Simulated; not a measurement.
**Cl2H2O2Sn···Cl (doublet): density, localisation and related maps**

```xyz
8

Sn    0.0168   -0.0328   -0.0522
Cl   -0.0369   -0.0704    2.3457
O     1.8378    0.0261   -0.8468
H     2.2314   -0.8679   -0.7774
Cl   -1.0632    1.9294   -0.7350
O    -0.8718   -1.7174   -0.6439
H    -1.5195   -1.9930    0.0350
Cl   -0.0179    0.0762    5.5770
```

Core potentials replace the inner electrons of Sn.

All numbers below come from an electronic-structure code, UKS PBE/def2-SVP.

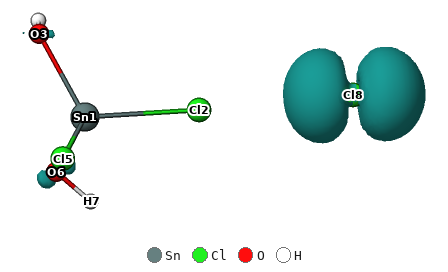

Figure 1. Isosurface of the spin density (α minus β) at +0.03 e/Å³ (teal), seen at a tilt.

### Describe the spin distribution.

The unpaired spin (1 electron) lies mostly on Cl8 (about 0.9), in electrons by Hirshfeld's partition.

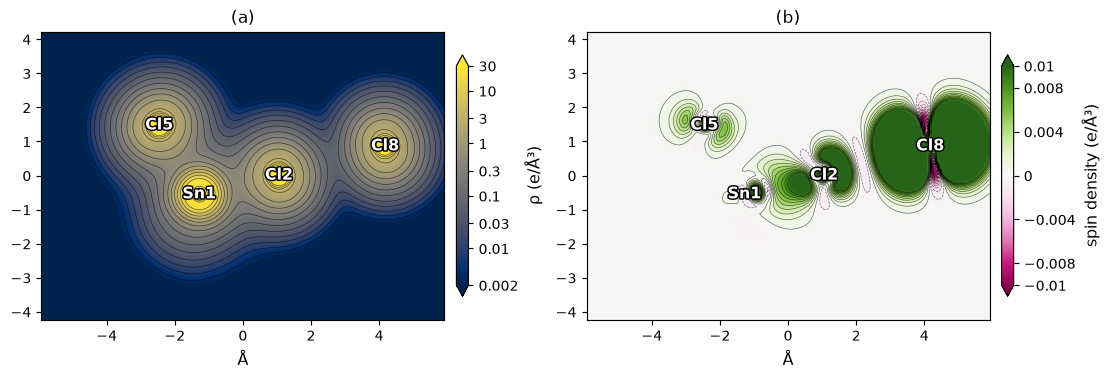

Figure 2. (a) electron density; (b) spin density (α minus β) on the plane of atoms Cl2, Sn1 and Cl5.

### Interpret the plot.

- The plane passes through Sn and Cl nuclei.
- Cl2···Cl8 (3.23 Å): the density falls to about 0.07 e/Å³ on the way; a non-bonded, intermolecular contact.
- Sn–Cl (2.34 Å): the density is about 0.55 e/Å³ at the midpoint.
- Sn–Cl (2.40 Å): ρ at the midpoint is about 0.49 e/Å³.

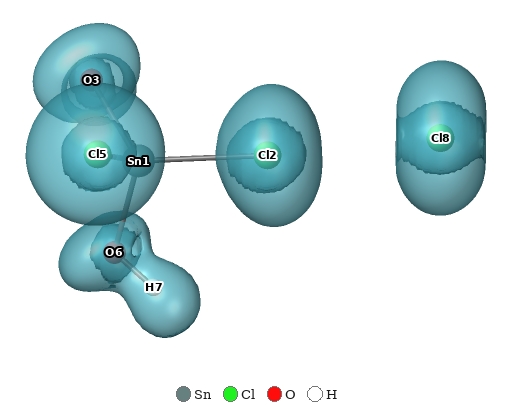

Figure 3. Isosurface of the electron localisation function at 0.75 (cyan), seen at a tilt. Core shells and regions of very low density are left out.

### Identify the bonds, lone pairs and shells in this picture.

At this value the surface marks out three regions wrapped around Cl (the valence shell of each) and two joined regions spread over several atoms (H, O), in which their bonds and any lone pairs are merged. Profiles from the grid: Cl2···Cl8 (3.23 Å): the ELF dips to about 0.05 between them (a non-bonded, intermolecular contact). Sn–O (1.99 Å): the ELF peaks at about 0.85 in the valence shell of O, 0.6 Å from its nucleus, and drops to about 0.15 between the two atoms.

Timing: the PBE/def2-SVP relaxation behind this (8 atoms in its input) took 45 s on 4 threads of Arm Neoverse V1, with a peak memory of 0.31 GiB. Command: `dft run input.yaml --threads 4 --pin off --max-ram 5120MiB --backend cpu --events-out ev --progress --plain --runs-dir out`. The host was shared with other jobs. The program was a development build.
